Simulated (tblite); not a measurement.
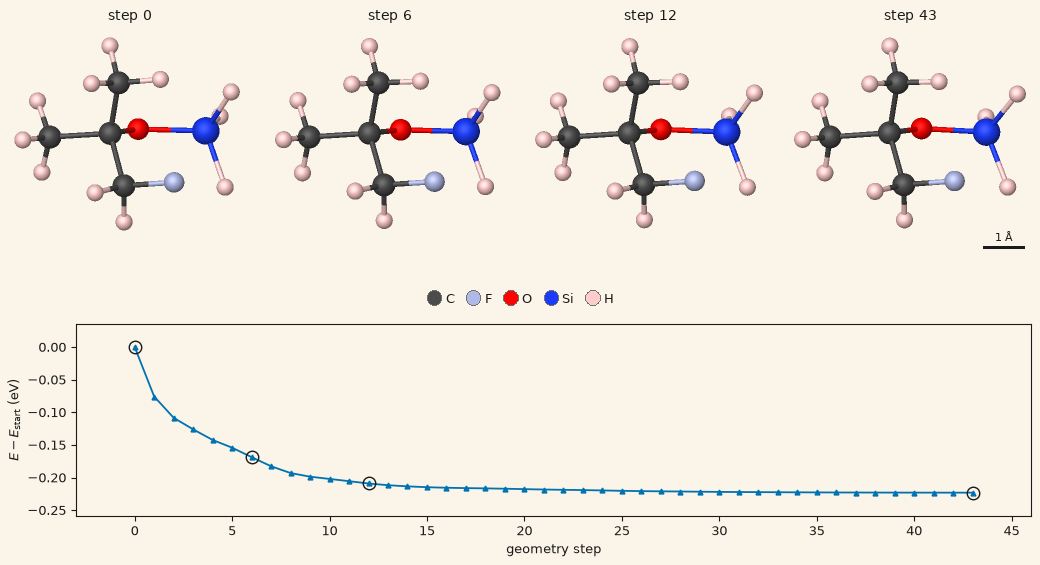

Frames of a relaxation of C₄H₁₁FOSi, marked on the history of the run. The picture is a ball-and-stick view, seen at a tilt.

Theory: GFN2-xTB geometry optimisation, gas phase (tblite). 

Question: Describe the path.

Answer: Over 43 geometry steps the energy falls by 0.223 eV. An H atom moves most after the best rigid fit: 0.35 Å. By element the largest moves are H 0.35 Å, O 0.15 Å, C 0.05 Å, Si 0.04 Å, F 0.04 Å. Among the contacts that change: O–Si 1.670 → 1.621 Å, C–O 1.439 → 1.399 Å, C–H 1.112 → 1.086 Å, H–Si 1.479 → 1.456 Å. Among the angles between lasting bonds that change: O–Si–H 108.8° → 97.6°, C–O–Si 124.1° → 133.2°, H–Si–H 108.3° → 112.5°. The run took 0.27 s on 1 thread of INTEL(R) XEON(R) PLATINUM 8581C CPU @ 2.10GHz (shared host). From step 0 to 6: an H atom moves most (0.12 Å), energy −0.169 eV. From step 6 to 12: an H atom moves most (0.14 Å), energy −0.040 eV. From step 12 to 43: an H atom moves most (0.11 Å), energy −0.014 eV.

```
step  E − E(0), eV
   0        0.0000
   1       -0.0758
   2       -0.1084
   3       -0.1261
   4       -0.1424
   5       -0.1542
   6       -0.1687
   7       -0.1827
   8       -0.1931
   9       -0.1987
  10       -0.2021
  12       -0.2091
  13       -0.2117
  15       -0.2148
  17       -0.2161
  19       -0.2171
  20       -0.2177
  22       -0.2188
  24       -0.2197
  26       -0.2208
  27       -0.2211
  29       -0.2217
  31       -0.2222
  33       -0.2225
  34       -0.2226
  36       -0.2228
  38       -0.2230
  40       -0.2231
  41       -0.2231
  43       -0.2231
```

Hardware used: one thread of Intel Xeon Platinum 8581C. The machine was shared with other jobs.
